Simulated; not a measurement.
## Single-point calculation of MoTe₂

The run: single-point calculation of MoTe₂ (Pmn2₁, 12 atoms in the cell). Method and program: DFT PBE+D3(BJ), scalar-relativistic, plane waves, PAW, no spin polarisation.

The structure was built on a prototype by a generator; it need not be a known phase. Figures and captions count atoms from 1; the log counts them from 0 in places.

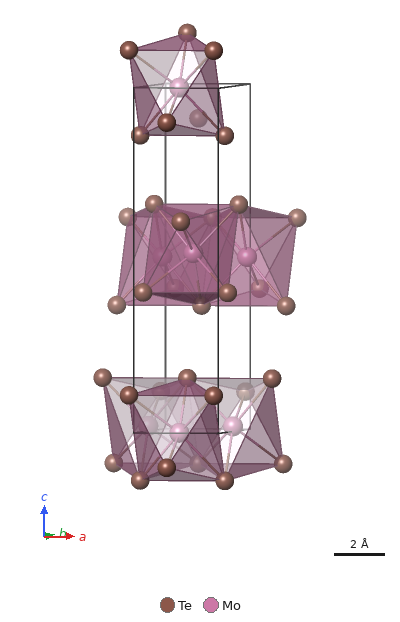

Figure 1. The input geometry (polyhedral view of the cell of the calculation, seen at an oblique angle; polyhedra are completed across the faces of the cell).

**The input**
```yaml
crystal:
  lattice:
    - [3.477, 0.0, 0.0]
    - [0.0, 6.335, 0.0]
    - [0.0, 0.0, 13.889]
  atoms:
    - { symbol: Te, position: [0.5, 0.7059, 0.9035] }
    - { symbol: Te, position: [0.0, 0.2941, 0.4035] }
    - { symbol: Te, position: [0.0, 0.6441, 0.6551] }
    - { symbol: Te, position: [0.5, 0.3559, 0.1551] }
    - { symbol: Te, position: [0.5, 0.1483, 0.6107] }
    - { symbol: Te, position: [0.0, 0.8517, 0.1107] }
    - { symbol: Te, position: [0.0, 0.1998, 0.86] }
    - { symbol: Te, position: [0.5, 0.8002, 0.36] }
    - { symbol: Mo, position: [0.0, 0.4586, 0.0149] }
    - { symbol: Mo, position: [0.5, 0.5414, 0.5149] }
    - { symbol: Mo, position: [0.5, 0.0995, 0.0] }
    - { symbol: Mo, position: [0.0, 0.9005, 0.5] }
basis:
  ecutwfc: 420
kpoints:
  mp_grid: { grid: [6, 4, 2] }
hamiltonian:
  xc: pbe
  dispersion: d3bj
scf:
  occupations: { method: gaussian, width: 0.1 }
output:
  forces: true
  stress: true
  eigenvalues: true
```

Launched with:
```bash
dft run input.yaml --threads 8 --pin off --max-ram 22528MiB --backend cpu --events-out ev --progress --plain --runs-dir out
```

**Output**
```
Engine: dft, x86_64-unknown-linux-gnu
Pseudopotentials: kind: paw
Pseudopotential: Te, paw, valence charge 16, recommended cutoff 420 eV (normal), Te.paw
Pseudopotential: Mo, paw, valence charge 14, recommended cutoff 420 eV (normal), Mo.paw
Functional definition: PBE
  parameter kappa = 0.804
  parameter beta = 0.06672455060314922
  exchange = pbe_x(kappa = kappa, mu = beta*pi^2/3)
  correlation = pbe_c(beta = beta)
Crystal: 12 atoms, lattice volume = 305.930 Å³
Basis set: ecut = 420 eV, 5937 PW (Γ), exchange–correlation on 48×90×192 points (8 copies of the dense FFT grid, shifted against one another)
Bands: 111, of which v1, the nominal top of the filled ones, is band 92 counted from 1 (91 counted from 0)
Symmetry: 4 space group operations
Space group: Pmn21 (ITA 31), of the structure as read, at distance tolerance 6.7e-5 Å
k-points: 24 of 48
Non-local potential: Te, projectors of the file, l = 0: 2, l = 1: 2, l = 2: 2, l = 3: 2
Non-local potential: Mo, projectors of the file, l = 0: 3, l = 1: 2, l = 2: 2, l = 3: 1
PAW form: soft (Blöchl's): semilocal exchange-correlation on the pseudo side does not see the compensation charge
PAW one-centre angular grid: Te, 590 points (default); XC on 64 Gauss nodes
PAW one-centre angular grid: Mo, 590 points (default); XC on 64 Gauss nodes
Initial density: superposition of atomic densities (neutral atoms: chi_scale 0, normalization atom), corrected by the library's trained network
Initial wavefunctions: pseudopotential atomic-orbital guess
Functional: x = pbe(κ = 0.804, μ = 0.2195149727645171), c = pbe(β = 0.06672455060314922)
SCF iter   1: F=—  HF=-75672.947560 eV  |F-HF|=—  |Δ(HF+E_count)|=         —  Δρ=4.87e-3  dr2=9.22e-2  ethr=1.77e-3  ⟨swp⟩=6.6  Hψ=9957  notcnv=0  defer=7
preconditioner: auto → LDOS  [metal: Δε(μ)=0.074 eV  Ē_g=7.237 eV  σ=0.100 eV  W_gap=0.39  n_scr=88 (ndim 8)  ℏωp=18.0 eV  f_vac=0.031  D(μ)=3.89/eV (n_scr^D=16)  β→1.0]
SCF iter   2: F=—  HF=-75672.974933 eV  |F-HF|=—  |Δ(HF+E_count)|=   2.74e-2  Δρ=3.83e-3  dr2=1.72e-1  ethr=5.01e-5  ⟨swp⟩=2.0  Hψ=3980  notcnv=0  defer=141
SCF iter   3: F=—  HF=-75672.957906 eV  |F-HF|=—  |Δ(HF+E_count)|=   1.70e-2  Δρ=9.72e-4  dr2=9.75e-3  ethr=5.01e-5  ⟨swp⟩=2.0  Hψ=3078  notcnv=0  defer=141
SCF iter   4: F=—  HF=-75672.956877 eV  |F-HF|=—  |Δ(HF+E_count)|=   1.03e-3  Δρ=2.05e-4  dr2=2.63e-4  ethr=5.30e-6  ⟨swp⟩=2.0  Hψ=3007  notcnv=0  defer=141
SCF iter   5: F=—  HF=-75672.956828 eV  |F-HF|=—  |Δ(HF+E_count)|=   4.93e-5  Δρ=5.03e-5  dr2=1.94e-5  ethr=1.43e-7  ⟨swp⟩=2.2  Hψ=3680  notcnv=0  defer=141
SCF iter   6: F=—  HF=-75672.956881 eV  |F-HF|=—  |Δ(HF+E_count)|=   5.34e-5  Δρ=1.21e-5  dr2=6.78e-7  ethr=1.05e-8  ⟨swp⟩=2.0  Hψ=3258  notcnv=0  defer=24
SCF iter   7: F=—  HF=-75672.956881 eV  |F-HF|=—  |Δ(HF+E_count)|=   2.63e-7  Δρ=5.02e-6  dr2=1.20e-7  ethr=5.43e-11  ⟨swp⟩=11.3  Hψ=12449  notcnv=0
SCF iter   8: F=-75672.956881 eV  HF=-75672.956881 eV  |F-HF|=1.82e-9  |Δ(HF+E_count)|=   2.25e-8  Δρ=1.27e-6  dr2=4.50e-9  ethr=5.43e-11  ⟨swp⟩=4.0  Hψ=7809  notcnv=0
SCF 1 converged in 8 iterations: F = -75672.956881 eV  dr2 = 4.50e-9
  greatest PAW one-centre occupation: 0.998 electrons in one spin orbital (limit 2), on the Mo atom at site 11 (counted from 0), in its partial waves of l = 0
```

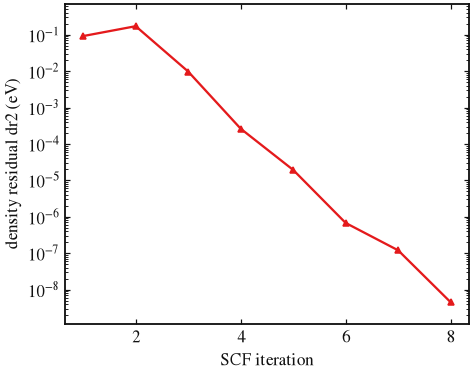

Figure 2. Convergence of the self-consistent field: density residual dr2 against the SCF iteration. The residual falls almost steadily, with no more than small rises.

```
SCF converged after 8 iterations
Free energy (F): -75672.956881 eV
Harris-Foulkes:  -75672.956881 eV  (|F-HF|=1.82e-9)
Internal energy: -75672.935614 eV  (E = F + TS)
E sigma→0 (E₀):  -75672.946248 eV
Entropy (-TS):   -0.021267 eV (-1.772 meV/atom)
Fermi energy:    12.375236 eV
--- Per-component energies (eV) ---
  E_band       = -2352.788016
  E_kinetic    = 3217.687359
  E_local      = -15442.445545  (includes V_loc(G=0)·N_el)
  E_nonlocal   = -1906.674473
  E_hartree    = 8576.182919
  E_xc         = -1731.624906
  E_vxc        = -1753.925066  (∫ρ·V_xc dr)
  E_paw        = -50107.098463  (= ΣΔE_a)
  E_vpaw       = -3619.793758  (= ΣTr[D̂ρ^β])
  E_aug_tail   = -0.001315  (compensation charges beyond the density's cutoff)
  E_ewald      = -18272.654938
  E_disp       = -6.306252  (pairwise vdW)
  E_smearing   = -0.021267  (= −TS)
  E_closure    = 0.000000  (closes the sum)
  Σ components = -75672.956881   (vs F -75672.956881, Δ=0.00e0)
--- Forces (eV/Å), atoms counted from 1 ---
  atom   1  Te    -0.00000000     0.07798514    -0.02179887
  atom   2  Te     0.00000000    -0.07798514    -0.02179887
  atom   3  Te     0.00000000     0.00452075     0.28074852
  atom   4  Te    -0.00000000    -0.00452075     0.28074852
  atom   5  Te    -0.00000000     0.04892473     0.05087460
  atom   6  Te     0.00000000    -0.04892473     0.05087460
  atom   7  Te    -0.00000000     0.02150294    -0.30729358
  atom   8  Te     0.00000000    -0.02150294    -0.30729358
  atom   9  Mo     0.00000000     0.16722277    -0.16217219
  atom  10  Mo     0.00000000    -0.16722277    -0.16217219
  atom  11  Mo     0.00000000    -0.20686617     0.15964084
  atom  12  Mo     0.00000000     0.20686617     0.15964084
  max |Σ_I F_I| component: 1.37e-6 eV/Å
--- Stress (GPa, compression-positive) ---
       -0.698158       0.000000       0.000000
        0.000000      -1.096957       0.000000
        0.000000       0.000000      -0.289032
  P = ⅓ Tr σ = -0.6947 GPa (-6.947 kbar)
--- Band table (eV; the first three rows and the last of 24) ---
  k-point 0: bands = ["-48.7136", "-48.7136", "-48.6498", "-48.6498", "-24.6601", "-24.6598", "-24.6492", "-24.6488", "-24.6447", "-24.6446", "-24.6378", "-24.6377", "-24.6187", "-24.6186", "-24.6069", "-24.6069", "-24.6027", "-24.6013", "-24.5877", "-24.5864", "-24.5822", "-24.5822", "-24.5746", "-24.5745", "-24.5525", "-24.5525", "-24.5472", "-24.5472", "-24.5362", "-24.5360", "-24.5310", "-24.5309", "-24.5046", "-24.5045", "-24.4920", "-24.4920", "-24.4622", "-24.4621", "-24.4545", "-24.4545", "-24.4474", "-24.4473", "-24.4428", "-24.4428", "-22.9673", "-22.9673", "-22.8810", "-22.8810", "-22.8517", "-22.8517", "-22.7071", "-22.7071", "-22.6827", "-22.6827", "-22.5281", "-22.5281", "-0.7958", "-0.5004", "0.1252", "0.6015", "1.0417", "1.2384", "1.2687", "1.5027", "6.4454", "6.6372", "6.7458", "7.3012", "7.7292", "7.8746", "8.1201", "8.2457", "8.8616", "9.7182", "9.7980", "9.8378", "9.8460", "9.8707", "10.0848", "10.3441", "10.5506", "10.5878", "10.9169", "11.1136", "11.4118", "11.5953", "11.6849", "11.8372", "11.9587", "12.2509", "12.4487", "12.4645", "12.8940", "13.1242", "13.2973", "13.3738", "13.5420", "14.1461", "14.2976", "14.4077", "14.6059", "14.9860", "15.3616", "15.3779", "15.5129", "15.6241", "15.7851", "15.9537", "16.8588", "16.9900", "17.4568"]
  k-point 1: bands = ["-48.7136", "-48.7136", "-48.6498", "-48.6498", "-24.6600", "-24.6600", "-24.6490", "-24.6490", "-24.6446", "-24.6446", "-24.6378", "-24.6378", "-24.6187", "-24.6187", "-24.6069", "-24.6069", "-24.6021", "-24.6021", "-24.5870", "-24.5870", "-24.5822", "-24.5822", "-24.5745", "-24.5745", "-24.5525", "-24.5525", "-24.5472", "-24.5472", "-24.5361", "-24.5361", "-24.5310", "-24.5310", "-24.5045", "-24.5045", "-24.4920", "-24.4920", "-24.4622", "-24.4622", "-24.4545", "-24.4545", "-24.4473", "-24.4473", "-24.4428", "-24.4428", "-22.9673", "-22.9673", "-22.8810", "-22.8810", "-22.8517", "-22.8517", "-22.7071", "-22.7071", "-22.6827", "-22.6827", "-22.5281", "-22.5281", "-0.6790", "-0.6790", "0.3960", "0.3960", "1.0775", "1.0775", "1.4449", "1.4449", "6.5718", "6.5718", "7.0550", "7.0550", "7.5224", "7.5224", "8.3353", "8.3353", "9.4209", "9.4209", "9.7565", "9.7565", "9.8584", "9.8584", "10.1994", "10.1994", "10.6059", "10.6059", "10.9537", "10.9537", "11.5586", "11.5586", "11.6469", "11.6469", "12.3219", "12.3219", "12.3443", "12.3443", "12.9691", "12.9691", "13.3370", "13.3370", "13.9354", "13.9354", "14.3928", "14.3928", "14.4935", "14.4935", "15.6168", "15.6168", "15.6219", "15.6219", "15.7031", "15.7031", "17.2449", "17.2449", "17.4573"]
  k-point 2: bands = ["-48.7135", "-48.7135", "-48.6499", "-48.6499", "-24.6600", "-24.6598", "-24.6491", "-24.6488", "-24.6446", "-24.6445", "-24.6377", "-24.6376", "-24.6186", "-24.6185", "-24.6069", "-24.6069", "-24.6028", "-24.6017", "-24.5876", "-24.5865", "-24.5824", "-24.5824", "-24.5747", "-24.5746", "-24.5525", "-24.5525", "-24.5473", "-24.5473", "-24.5364", "-24.5362", "-24.5312", "-24.5311", "-24.5046", "-24.5045", "-24.4920", "-24.4920", "-24.4628", "-24.4627", "-24.4548", "-24.4548", "-24.4474", "-24.4473", "-24.4425", "-24.4425", "-22.9574", "-22.9574", "-22.8801", "-22.8800", "-22.8521", "-22.8521", "-22.7080", "-22.7080", "-22.6841", "-22.6840", "-22.5356", "-22.5356", "-0.6041", "-0.3133", "0.2359", "0.5686", "0.7266", "0.8887", "1.1847", "1.4262", "6.4729", "6.8816", "7.4002", "7.5568", "7.8198", "7.9690", "8.2049", "8.5090", "9.0566", "9.2148", "9.7860", "9.8379", "9.8748", "10.0051", "10.0173", "10.1376", "10.4256", "10.5675", "10.9122", "11.0957", "11.2963", "11.4967", "11.5447", "11.6632", "11.8835", "11.9048", "12.0114", "12.3308", "12.6505", "12.7760", "13.2838", "13.3232", "13.6916", "13.9765", "14.0259", "14.5690", "14.7264", "14.8818", "15.3587", "15.5146", "15.5497", "15.7456", "15.9434", "15.9680", "16.4697", "17.2149", "17.6933"]
  k-point 23: bands = ["-48.6775", "-48.6775", "-48.6748", "-48.6748", "-24.6579", "-24.6579", "-24.6513", "-24.6513", "-24.6323", "-24.6323", "-24.6292", "-24.6292", "-24.6236", "-24.6236", "-24.6179", "-24.6179", "-24.5957", "-24.5957", "-24.5903", "-24.5903", "-24.5835", "-24.5835", "-24.5759", "-24.5759", "-24.5449", "-24.5449", "-24.5403", "-24.5403", "-24.5285", "-24.5285", "-24.5249", "-24.5249", "-24.5064", "-24.5064", "-24.5047", "-24.5047", "-24.4588", "-24.4588", "-24.4563", "-24.4563", "-24.4443", "-24.4443", "-24.4422", "-24.4422", "-23.0098", "-23.0098", "-23.0041", "-23.0041", "-22.7741", "-22.7741", "-22.7722", "-22.7722", "-22.5876", "-22.5876", "-22.5871", "-22.5871", "1.3160", "1.3160", "1.3841", "1.3841", "1.7103", "1.7103", "1.7247", "1.7247", "6.4426", "6.4426", "6.4752", "6.4752", "7.4653", "7.4653", "7.5151", "7.5151", "8.7669", "8.7669", "8.9311", "8.9311", "9.7358", "9.7358", "9.7580", "9.7580", "10.0105", "10.0105", "10.0566", "10.0566", "10.4659", "10.4659", "10.5373", "10.5373", "11.3217", "11.3217", "11.3841", "11.3841", "13.3424", "13.3424", "13.3928", "13.3928", "14.0733", "14.0733", "14.1216", "14.1216", "14.5317", "14.5317", "14.6487", "14.6487", "15.6653", "15.6653", "15.7651", "15.7651", "16.9329", "16.9329", "17.0028"]
```

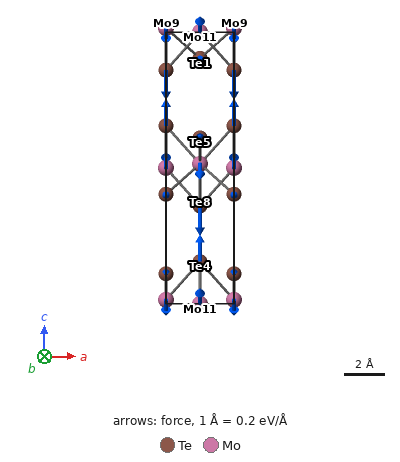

Figure 3. Forces on the atoms as blue arrows (ball-and-stick view of the cell of the calculation, along the b axis; atoms are numbered from 1 in the order of the input). The largest act on Te7, Te8 (0.31 eV/Å); Te3, Te4 (0.28 eV/Å); Mo11, Mo12 (0.26 eV/Å); Mo9, Mo10 (0.23 eV/Å). The geometry is not a stationary point of this energy.

**Results in brief**

- outcome: converged
- space group (tolerance 0.01 Å): Pmn2₁ (31)
- electrons treated: 184
- free energy: −75672.9569 eV
- Fermi energy: 12.375 eV
- gap on the k-point mesh: none (metallic)
- pressure: −0.69 GPa
- largest force (length of the vector): 0.308 eV/Å
- hardware: 8 threads of Intel Xeon @ 2.50GHz (Skylake/Cascade Lake), 32 GiB of memory available, shared host
- wall time: 7.8 s (CPU time 58 s)
- peak memory: 1.8 GiB
